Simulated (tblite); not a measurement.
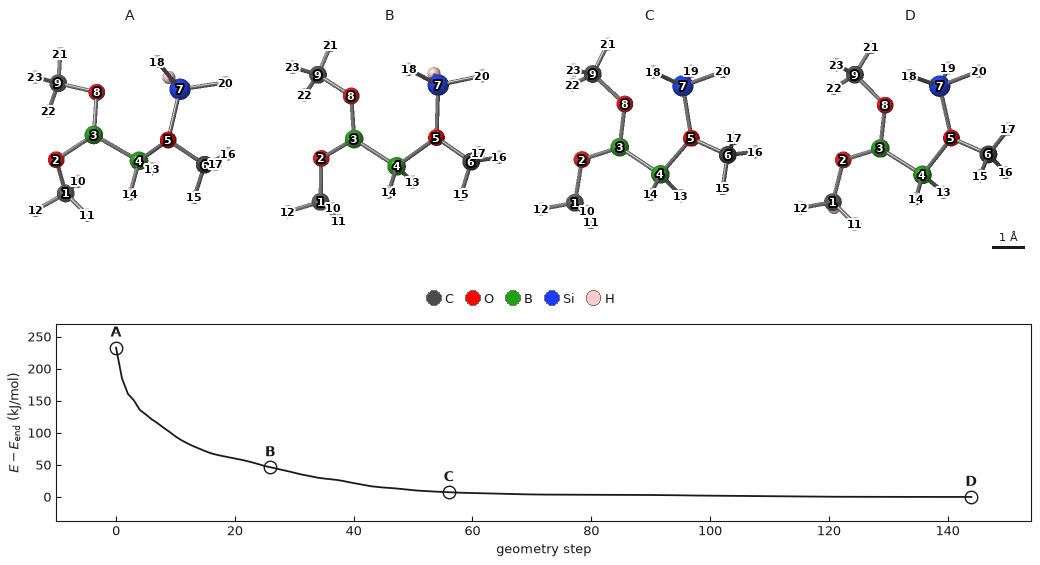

Frames of a relaxation of C$_{3}$H$_{14}$B$_{2}$O$_{3}$Si, marked on the history of the run. The picture is a ball-and-stick view, seen at a tilt.

Computed with GFN2-xTB geometry optimisation, gas phase (tblite 0.8.0). 

Describe the path.

The energy falls by 232.9 kJ/mol in 144 geometry steps. H17 moves most after the best rigid fit: 1.37 Å. By element the largest moves are H 1.37 Å, O 0.83 Å, B 0.74 Å, C 0.72 Å, Si 0.66 Å. Near-neighbour distances that change, for instance: Si7–O8 2.919 → 2.067 Å, B3–Si7 3.163 → 2.950 Å, B4–O5 1.455 → 1.598 Å, O2–B3 1.468 → 1.361 Å. Bond angles that change, for instance: H18–Si7–H19 107.8° → 132.9°, O2–B3–B4 117.5° → 134.5°, B3–O8–C9 107.6° → 124.5°. Among other motions, torsion angles change about C1–O2 by about 50°, O8–C9 by about 25°. From step 0 to 26: H10 moves most (0.90 Å), energy −186.7 kJ/mol. From step 26 to 56: H23 moves most (0.80 Å), energy −38.9 kJ/mol. From step 56 to 144: H17 moves most (0.77 Å), energy −7.30 kJ/mol.

| step | E − E(0), kJ/mol |
| --- | --- |
| 0 | 0.00 |
| 1 | -47.92 |
| 2 | -72.06 |
| 3 | -82.18 |
| 4 | -97.12 |
| 5 | -104.11 |
| 6 | -111.79 |
| 7 | -117.92 |
| 8 | -124.94 |
| 9 | -131.42 |
| 10 | -138.43 |
| 17 | -167.23 |
| 24 | -181.87 |
| 31 | -197.41 |
| 38 | -207.58 |
| 45 | -218.20 |
| 52 | -223.66 |
| 59 | -226.58 |
| 66 | -228.18 |
| 73 | -229.27 |
| 81 | -229.53 |
| 88 | -229.76 |
| 95 | -230.37 |
| 102 | -231.20 |
| 109 | -231.69 |
| 116 | -232.26 |
| 123 | -232.66 |
| 130 | -232.82 |
| 137 | -232.86 |
| 144 | -232.89 |

Timing: the GFN2-xTB geometry optimisation behind this (23 atoms in its input) took 4 s on one thread of Intel Xeon at 2.5 GHz, with a peak memory of 0.18 GiB. The host was shared with other jobs, which can slow a run.
